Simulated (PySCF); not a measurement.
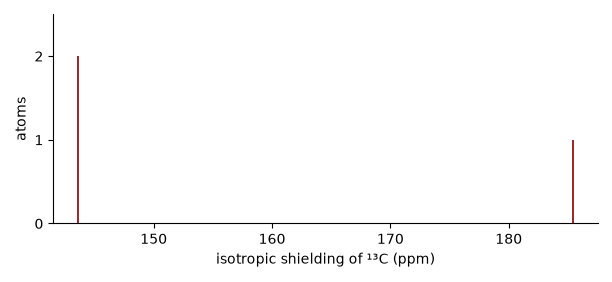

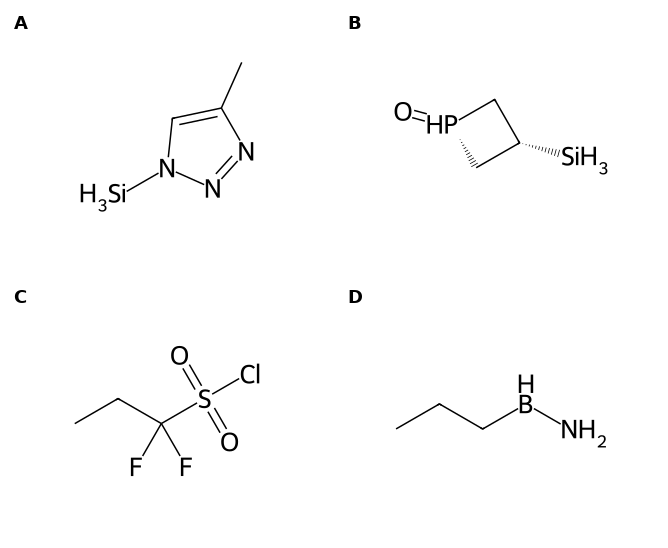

The sticks are computed shieldings of one of the molecules, for one fixed geometry (GFN2-xTB) with near-equal lines merged to their mean. Low shielding means a high chemical shift. Method: GIAO PBE0/pcSseg-1 NMR shielding, non-relativistic, gas phase (PySCF 2.14.0).

**Match the spectrum to a structure.**

B, `O=[P@H]1C[C@@H]([SiH3])C1`. Its 3 C atoms give lines at 143.6 (2 atoms), 185.4 ppm.

The geometry is semi-empirical. Around P, Si such bond lengths and angles can be off by a tenth of an ångström or more and by several degrees, and values that hang on the shape move with them.

Time and hardware: 4 timed runs behind this (PBE0/pcSseg-1 NMR shielding; inputs of 14 to 15 atoms) took 31 to 96 s of wall time each, on one thread (processor not recorded).
